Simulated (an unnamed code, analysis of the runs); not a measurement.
# Scatterers in a linear Cu chain, part 6 of 6

Aim: how strongly do single defects scatter electrons in this chain?

unnamed code; DFT LDA, plane waves, PAW; relaxation of a chain's period (the session's first sound run).

So far, transmission at the energy nearest the Fermi level, one spin: step 5 (transmission between the leads, 14 atoms, defect C set into the chain) 0.633; step 7 (transmission between the leads, 13 atoms, defect one atom moved sideways, not …) 1.000; step 10 (the open system, 14 atoms, defect F placed at the side, top site) 0.383.

## 11. Conductance and thermopower from T(E), 14 atoms

This step: Landauer integrals over the computed T(E), interpolated linearly between its energies (analysis of the runs above).

Numbers from this step:

```
conductance at 300 K, interpolated from T(E) : 0.3835 G₀
thermopower at 300 K                         : -15.27 μV/K
Lorenz number over L0                        : 0.9812
```

T(E) held rigid; rough near sharp steps of T(E). Table of conductance at 300 K by shift of the leads' level:

| shift of the leads' level (eV) | conductance at 300 K (G₀) |
| --- | --- |
| -1.50 | 0.334 |
| -1.25 | 0.790 |
| -1.00 | 1.02 |
| -0.75 | 0.798 |
| -0.50 | 0.600 |
| -0.25 | 0.294 |
| 0.00 | 0.383 |
| 0.25 | 0.564 |
| 0.50 | 0.759 |
| 0.75 | 0.934 |
| 1.00 | 0.996 |
| 1.25 | 0.928 |
| 1.50 | 0.794 |

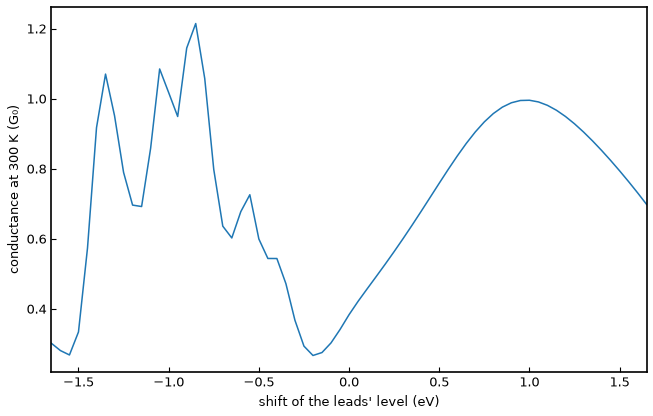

Conductance at 300 K, plotted against shift of the leads' level.

T(E) held rigid; rough near sharp steps of T(E). Table of thermopower at 300 K by shift of the leads' level:

| shift of the leads' level (eV) | thermopower at 300 K (μV/K) |
| --- | --- |
| -1.6 | 8.36 |
| -1.4 | -41.3 |
| -1.2 | 10.3 |
| -1.0 | 14.2 |
| -0.8 | 29.7 |
| -0.6 | -15.5 |
| -0.4 | 10.1 |
| -0.2 | 4.85 |
| 0.0 | -15.3 |
| 0.2 | -9.95 |
| 0.4 | -8.56 |
| 0.6 | -6.49 |
| 0.8 | -3.22 |
| 1.0 | 0.302 |
| 1.2 | 2.98 |
| 1.4 | 4.78 |
| 1.6 | 6.53 |

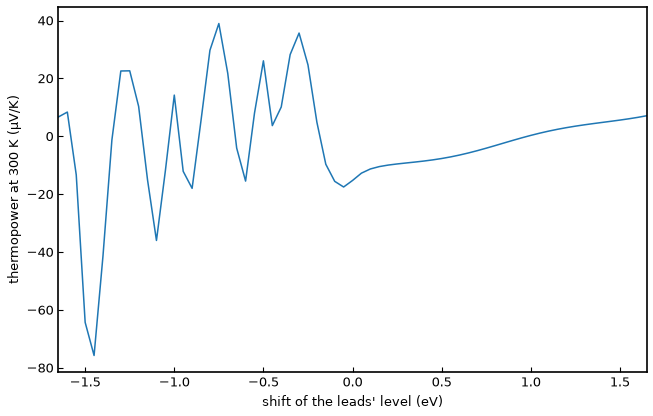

Thermopower at 300 K, plotted against shift of the leads' level.

The two levels move by half the bias each and T(E) is held rigid. Table of current from the zero-bias T(E) by bias:

| bias (V) | current from the zero-bias T(E) (μA) |
| --- | --- |
| 0.000 | 0 |
| 0.100 | 2.97 |
| 0.200 | 5.91 |
| 0.300 | 8.87 |
| 0.400 | 11.9 |
| 0.500 | 15.1 |
| 0.600 | 18.6 |
| 0.700 | 22.6 |
| 0.800 | 27.2 |
| 0.900 | 32.0 |
| 1.000 | 37.0 |
| 1.100 | 42.6 |
| 1.200 | 48.6 |
| 1.300 | 54.3 |
| 1.400 | 60.1 |
| 1.500 | 66.4 |
| 1.600 | 73.7 |
| 1.700 | 81.9 |
| 1.800 | 90.4 |
| 1.900 | 98.2 |
| 2.000 | 106 |

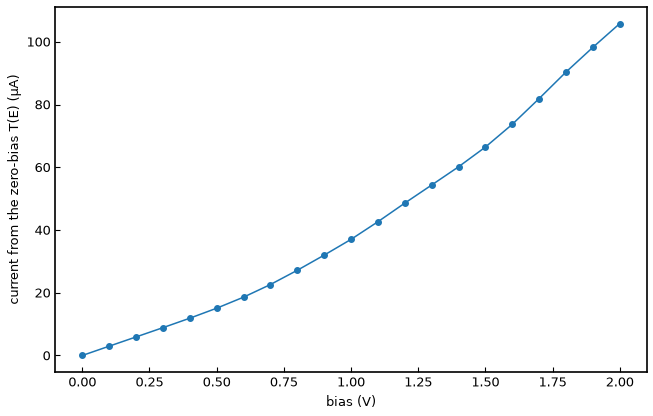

Current from the zero-bias T(E), plotted against bias.

The thermopower is -15.3 μV/K. The Lorenz ratio is 0.98, where the Wiedemann-Franz law gives 1. Moving the level by up to 0.1 eV either way gives -18 to -11 μV/K.

## 12. A varied input: output.transmission.reduced_basis = false

This step: DFT LDA, plane waves, PAW; transmission of a junction in a chain; changed: output.transmission.reduced_basis = false (unnamed code).

System of this step: linear Cu chain, C set into the chain. The cell holds 14 atoms: 13 Cu and 1 C. Its edges and angles: a = 7.500 Å, b = 7.500 Å, c = 30.289 Å, α = 90.0°, β = 90.0°, γ = 90.0°. Regions: held atoms, 7 atoms (7 Cu); free atoms, 7 atoms (6 Cu and 1 C). Vacuum lies along a and b. The structure's axis is c.

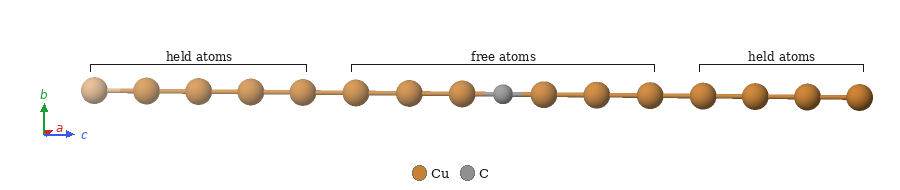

The cell of this step (copper orange, carbon grey). Some periodic images of atoms are drawn too.

The atoms of the transmission run (C set into the chain) are kept and the input is varied, to see whether the result depends on it. The ELF is not written this time.

input.yaml

```yaml
crystal:
  lattice:
    - [7.5, 0.0, 0.0]
    - [0.0, 7.5, 0.0]
    - [0.0, 0.0, 30.2893090925]
  atoms:
    - { symbol: Cu, position: [0.5, 0.5, 0.0] }
    - { symbol: Cu, position: [0.5, 0.5, 0.073121786] }
    - { symbol: Cu, position: [0.5, 0.5, 0.146243573] }
    - { symbol: Cu, position: [0.5, 0.5, 0.219365359] }
    - { symbol: Cu, position: [0.5, 0.5, 0.2936945213] }
    - { symbol: Cu, position: [0.5, 0.5, 0.3685782699] }
    - { symbol: Cu, position: [0.5, 0.5, 0.4426809361] }
    - { symbol: Cu, position: [0.5, 0.5, 0.5573236849] }
    - { symbol: Cu, position: [0.5, 0.5, 0.6314259294] }
    - { symbol: Cu, position: [0.5, 0.5, 0.706307152] }
    - { symbol: Cu, position: [0.5, 0.5, 0.780634641] }
    - { symbol: Cu, position: [0.5, 0.5, 0.853756427] }
    - { symbol: Cu, position: [0.5, 0.5, 0.926878214] }
    - { symbol: C, position: [0.5, 0.5, 0.5000021235] }
kpoints:
  mp_grid: { grid: [1, 1, 4] }
scf:
  occupations: { method: fermi_dirac, width: 0.05 }
hamiltonian:
  xc: lda
output:
  transmission:
    e_range: [-2, 2]
    de: 0.035
    kmesh: [1, 1]
    reduced_basis: false
    leads: [[12, 0]]
  dos: { projected: true, e_range: [-4, 3] }
  write_potential: true
  write_density: true
  volumetric_format: npy
```

The run is started by

```console
$ dft run input.yaml --threads 4 --pin off --max-ram 8192MiB --backend cpu --events-out ev --progress --plain --runs-dir out
```

Numbers of over 12 decimals in the logs are rounded to 6 here.

Output:

```text
[...]
Crystal: 14 atoms, lattice volume = 1703.774 Å³
Basis set: ecut = 420 eV, 33365 PW (Γ)
Bands: 151, of which v1, the nominal top of the filled ones, is band 126 counted from 1 (125 counted from 0)
Symmetry: 16 space group operations
[...]
k-points: 3 of 4
[...]
SCF iter   1: F=—  HF=-85430.083023 eV  |F-HF|=—  |Δ(HF+E_count)|=         —  Δρ=9.55e-3  dr2=5.37e0  ethr=1.77e-3  ⟨swp⟩=7.3  Hψ=1922  notcnv=0  defer=5
[...]
SCF iter  19: F=-85429.731653 eV  HF=-85429.731654 eV  |F-HF|=7.81e-8  |Δ(HF+E_count)|=  4.37e-10  Δρ=2.19e-6  dr2=9.95e-8  ethr=3.98e-11  ⟨swp⟩=11.7  Hψ=1581  notcnv=0
SCF 1 converged in 19 iterations: F = -85429.731653 eV  dr2 = 9.95e-8
[...]
transmission: 7 of 44 steps passed
transmission: 11 of 44 steps passed
[...]
transmission: 44 of 44 steps passed
SCF converged after 19 iterations
Free energy (F): -85429.731653 eV
[...]
Internal energy: -85429.539888 eV  (E = F + TS)
E sigma→0 (E₀):  -85429.635771 eV
Entropy (-TS):   -0.191765 eV (-13.698 meV/atom)
Fermi energy:    -3.461098 eV
[...]
--- Band table (eV) ---
  k-point 0: bands = [... 122 lower, -3.6202, -3.5991, -3.5762, -3.5762, -3.3504, -3.3504, -2.7836, -2.3481, ... 21 higher]
  k-point 1: bands = [... 122 lower, -3.6201, -3.5814, -3.5814, -3.4678, -3.3496, -3.3496, -2.9258, -2.2004, ... 21 higher]
  k-point 2: bands = [... 122 lower, -3.6200, -3.5870, -3.5870, -3.3487, -3.3487, -3.3377, -3.0754, -2.0594, ... 21 higher]
--- Transmission ---
  basis      : 497 plane waves across, 44 finite elements along
  points     : 1, standing for a mesh of 1 x 1
[...]
filled         : 39.5 meV over the level at which it is neutral
    channels       : 1.000000e0 a spin
[...]
junction   : crystal 0 to crystal 0, 0.41 to 28.48 Å
    transmission   : 6.333811e-1 a spin
    conductance    : 8.7212e13 S/m² at 300 K (8.8264e13 on every other energy)
[...]
resistance     : 5.1189e-3 Ω µm² beyond half of each lead's own
```

It took 4.3 min on 4 threads of Intel Xeon Platinum 8259CL at 2.50GHz (Skylake/Cascade Lake), shared host; peak memory 3.7 GiB.

Numbers from this step:

```yaml
energy_at_zero_smearing: -85429.6358 eV
transmission_at_the_energy_nearest_the_fermi_level_one_spin: 0.6334
step_of_the_lead_s_hamiltonian: 7.7 meV
conductance_of_the_junction: 0.6331 G₀
```

Table of transmission, one spin by energy, zero at the Fermi level:

| energy (eV) | transmission, one spin |
| --- | --- |
| -2.0000 | 0.00407 |
| -1.8600 | 0.955 |
| -1.7550 | 0.367 |
| -1.6850 | 0.934 |
| -1.5100 | 0.166 |
| -1.2650 | 0.225 |
| -1.1600 | 1.20 |
| -0.9850 | 1.09 |
| -0.7400 | 0.699 |
| -0.4950 | 0.730 |
| -0.2500 | 0.758 |
| -0.0050 | 0.633 |
| 0.2400 | 0.531 |
| 0.4850 | 0.445 |
| 0.7650 | 0.372 |
| 1.0100 | 0.325 |
| 1.2550 | 0.289 |
| 1.5000 | 0.260 |
| 1.7450 | 0.234 |

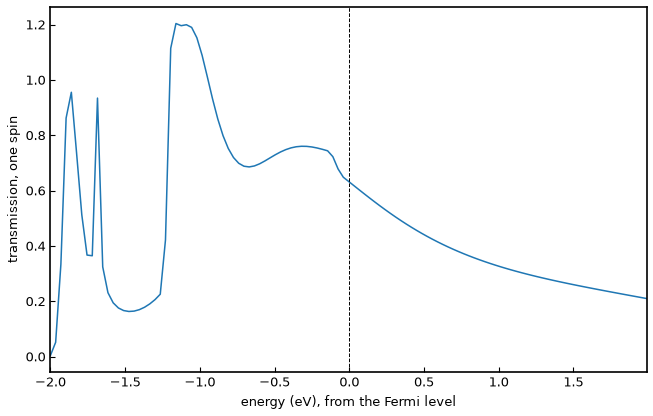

Transmission, one spin against energy.

The open channels of the lead, one spin by energy, zero at the Fermi level:

| energy (eV) | open channels of the lead, one spin |
| --- | --- |
| -2.000 | 3 |
| -1.510 | 3 |
| -0.985 | 6 |
| -0.495 | 4 |
| -0.005 | 1 |
| 0.485 | 1 |
| 1.010 | 1 |
| 1.500 | 1 |

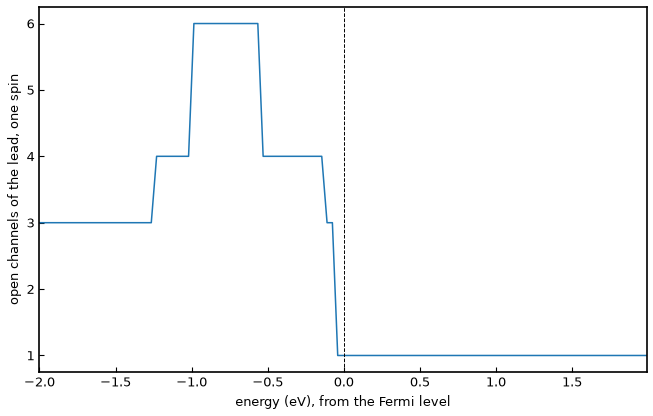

Open channels of the lead, one spin, plotted against energy.

It took 4.3 min against 53 s for the run it varies, and the conductance is 0.633 G₀ against 0.633 G₀.

The transmission at the energy nearest the Fermi level, one spin, channels at the energy nearest the Fermi level, one spin, step of the lead's Hamiltonian and conductance of the junction stay within 0.2 % plus 0.001 of the run it varies.

## 13. Outcome

| Property | Result |
| --- | --- |
| conductance of the perfect wire | 1.13 G₀ |
| conductance, C set into the chain | 0.633 G₀ |
| thermopower, C set into the chain | 6.14 μV/K |
| conductance, one atom moved sideways, not relaxed | 1.00 G₀ |
| thermopower, one atom moved sideways, not relaxed | 1.62 μV/K |
| conductance, F placed at the side, top site | 0.384 G₀ |
| thermopower, F placed at the side, top site | -15.3 μV/K |

The lowest conductance comes with F placed at the side, top site (0.384 G₀) and the highest with one atom moved sideways, not relaxed (1.00 G₀). With C set into the chain, 55 % of the conductance of that run's own lead (1.14 G₀) is left. With one atom moved sideways, not relaxed, 89 % of the conductance of that run's own lead (1.13 G₀) is left, so it scatters little at the Fermi level. With F placed at the side, top site, 34 % of the conductance of that run's own lead (1.13 G₀) is left. Transport is coherent and elastic here: the atoms are frozen, so scattering by vibrations plays no part. With F placed at the side, top site several atoms of the wire itself moved far in the relaxation, so the changed stretch between the held leads may scatter as well as the defect. Adsorbates are named by the site where they were placed; the distances after each relaxation show where they ended. The free region is short: held atoms still bear up to 0.9 eV/Å after a relaxation, and in that cell it isn't centred on the defect. One term of the program's error estimate for a conductance, of a junction or of the perfect wire, reaches 37 % in this session. A cell with an odd number of electrons ran without spin; a level of the scatterer near the Fermi level could split if spin were allowed. Conductances of a perfect chain off the multiples of half a G0 come from band edges within the thermal window; the square box also splits pairs of bands that an isolated chain keeps degenerate, which moves such edges. The lead's cell of one atom keeps the chain straight and evenly spaced; a zigzag or dimerised form may lie lower.

[Logs are printed without paths, hosts, clocks, repeated set-up lines and the standing remarks that a program may print on its own settings, such as how far it seeks lower states.]

[Hosts, paths, dates, database ids (printed as entryN), source tags and the programs' standing remarks are cut or masked in the printed files.]
